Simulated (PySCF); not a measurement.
**NMR shielding calculation, with input and output: C3H7N**

C3H7N, computed with GIAO PBE0/pcSseg-1 NMR shielding, non-relativistic, IEF-PCM acetone (PySCF 2.14.0).

The geometry comes from this level: GFN2-xTB, coordinate held. Figures and captions count atoms from 1; the log counts them from 0 in places.

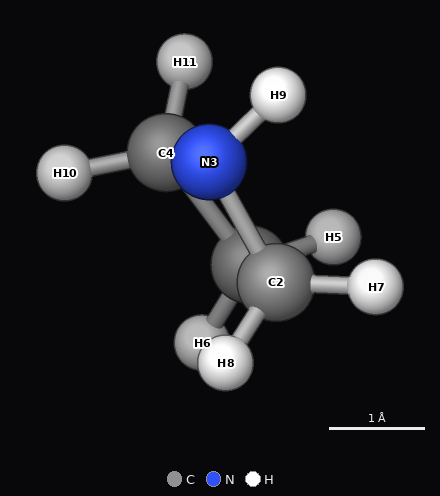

Fig. 1: The structure (ball-and-stick view, seen at a tilt; atoms are numbered from 1 in the order of the input). Bond lengths as drawn: C–C 1.53 Å, C–H 1.09 Å, C–N 1.49 Å and H–N 1.02 Å.

Input
```
{"job": {"kind": "nmr", "xc": "PBE0", "basis": "pcSseg-1", "solvent": "acetone", "every": 1, "pop": false}, "charge": 0, "multiplicity": 1}
C      0.716008    -0.598839     0.004022
C      0.527390     0.907186     0.202070
N     -0.945748     0.798685     0.003570
C     -0.812189    -0.685650     0.010602
H      1.166531    -0.862474    -0.951279
H      1.230294    -1.127785     0.802546
H      1.043000     1.564341    -0.499293
H      0.738311     1.241509     1.219995
H     -1.120037     1.062412    -0.963763
H     -1.221882    -1.085940     0.940284
H     -1.279934    -1.198793    -0.830532
```

The first line tells a small driver script what to run in PySCF; the rest is the geometry in Å.

Hardware: 1 CPU thread, shared host.

Run as:
```bash
OMP_NUM_THREADS=1 python <driver script> task.json out
```

What the program printed
```
coarse grid: 8664 points
cycle   1  E = -172.9638503392  dE =  3.993e-01  |g| = 3.005e-01  |ddm| = 2.791e+00
cycle   2  E = -172.9627583919  dE =  1.092e-03  |g| = 3.251e-01  |ddm| = 5.719e-01
cycle   3  E = -172.9869442051  dE = -2.419e-02  |g| = 4.322e-02  |ddm| = 2.878e-01
cycle   4  E = -172.9872626089  dE = -3.184e-04  |g| = 1.300e-02  |ddm| = 3.070e-02
cycle   5  E = -172.9872927831  dE = -3.017e-05  |g| = 5.684e-03  |ddm| = 1.191e-02
cycle   6  E = -172.9872997882  dE = -7.005e-06  |g| = 3.294e-04  |ddm| = 3.973e-03
final grid: 82224 points
cycle   7  E = -173.0102001907  dE = -2.222e-05  |g| = 7.332e-03  |ddm| = 2.046e-02
cycle   8  E = -173.0101956764  dE =  4.514e-06  |g| = 8.613e-03  |ddm| = 1.256e-02
cycle   9  E = -173.0102137968  dE = -1.812e-05  |g| = 2.377e-04  |ddm| = 6.612e-03
cycle  10  E = -173.0102138073  dE = -1.052e-08  |g| = 6.096e-05  |ddm| = 2.036e-04
cycle  11  E = -173.0102138077  dE = -3.893e-10  |g| = 4.546e-05  |ddm| = 7.017e-05
cycle  12  E = -173.0102138081  dE = -4.180e-10  |g| = 2.082e-06  |ddm| = 3.017e-05
```

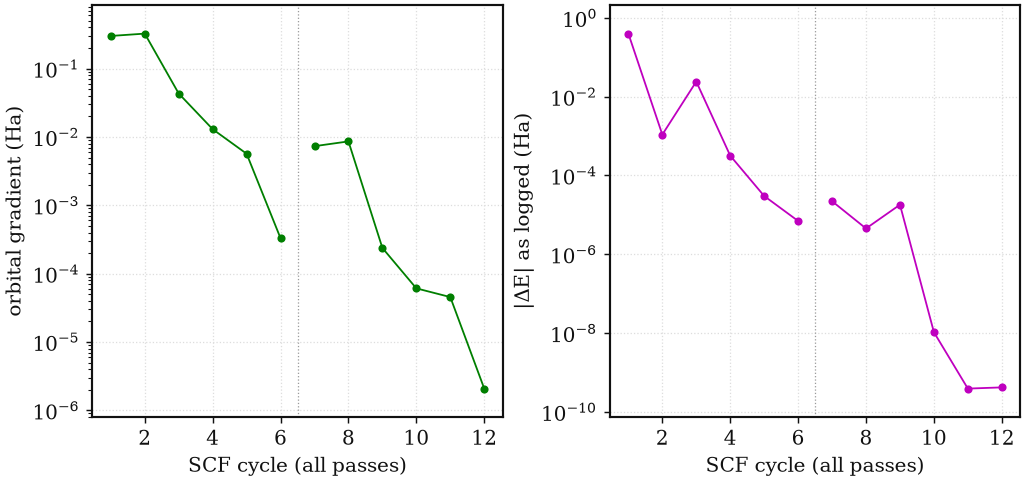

Fig. 2: Convergence of the self-consistent field: orbital gradient and size of the energy change against the SCF cycle. The dotted line marks the change from a coarse to the final integration grid. The first 6 cycles use a coarse grid, the final grid takes over at cycle 7, and the field converges after 12 cycles in all.

```
converged SCF energy = -173.0102138081

GIAO shielding tensors (ppm)
atom      isotropic    diamagn.    paramagn.     s11        s22        s33       span
  0 C      162.421     249.075     -86.654    141.548    164.057    181.658     40.109
  1 C      136.932     246.886    -109.954    111.932    125.282    173.582     61.650
  2 N      227.245     320.474     -93.229    179.868    239.864    262.004     82.136
  3 C      136.928     246.873    -109.945    111.950    125.263    173.571     61.621
  4 H       28.861      30.188      -1.327     26.712     27.030     32.843      6.131
  5 H       29.357      29.874      -0.517     25.838     27.250     34.983      9.145
  6 H       28.052      29.800      -1.747     25.463     25.732     32.962      7.499
  7 H       27.711      29.544      -1.834     24.478     26.598     32.056      7.577
  8 H       29.472      32.457      -2.985     24.551     28.052     35.813     11.262
  9 H       27.707      29.551      -1.843     24.469     26.598     32.054      7.585
 10 H       28.054      29.801      -1.747     25.465     25.735     32.961      7.496
```

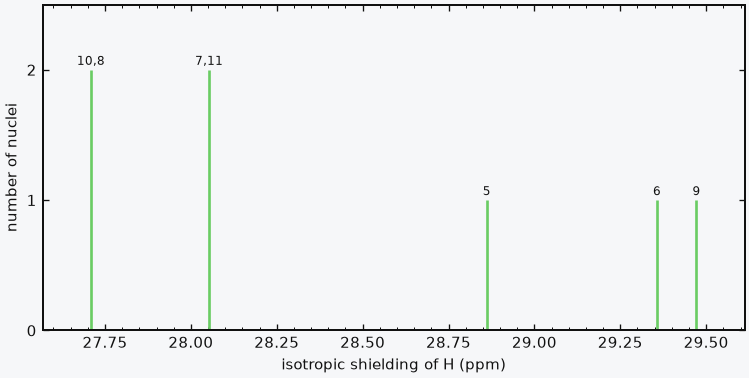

Fig. 3: Isotropic shieldings of the hydrogen nuclei in this fixed geometry, labelled by atom number; shielding grows to the right, so chemical shift grows to the left. The least shielded is H10 (27.7 ppm), the most shielded H9 (29.5 ppm).

Summary

| quantity | value |
| --- | --- |
| outcome | converged |
| total energy | −173.010214 hartree |
| HOMO | −6.59 eV |
| LUMO | 1.54 eV |
| dipole moment | 2.24 D |
| isotropic shielding, C | 136.9 to 162.4 ppm |
| isotropic shielding, N | 227.2 ppm |
| isotropic shielding, H | 27.7 to 29.5 ppm |
| wall time | 5.3 s |
| peak memory | 0.51 GiB |

Hardware: one thread of Arm Neoverse V1. The machine was shared with other jobs.
